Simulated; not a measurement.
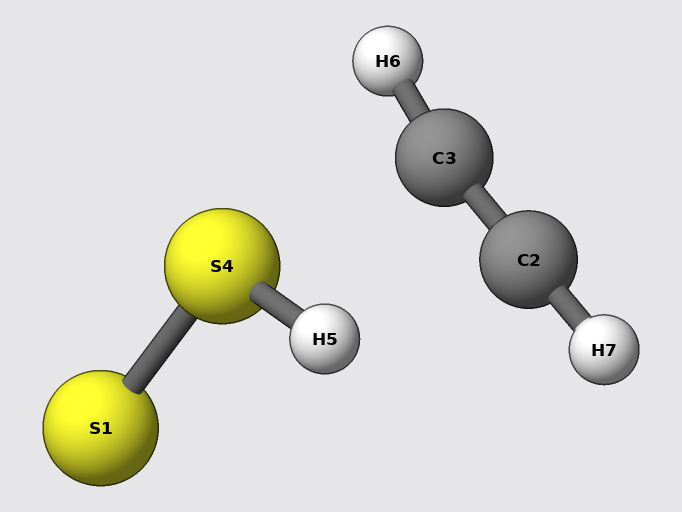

The questions are on Mulliken charges. Charge +1, singlet. The geometry was computed by an optimisation with PBE0-D4/def2-TZVP. No frequency run is at hand to confirm it as a minimum. Properties computed with RKS PBE0-D4/def2-TZVP.

### Which atom carries the highest charge (most positive or least negative)?

S4 (0.28 e).

### And the lowest?

C2 (−0.12 e).

List the Mulliken charges.

```csv
atom,value (e)
S1,0.16
C2,−0.12
C3,−0.07
S4,0.28
H5,0.23
H6,0.27
H7,0.25
```

Mulliken values depend strongly on the basis set and can even reverse the polarity of a bond.

Run time: the PBE0-D4/def2-TZVP run behind this (7 atoms in its input) took 30 s of wall time on 2 threads of Arm Neoverse V2. The host was shared, and the program was a development build.
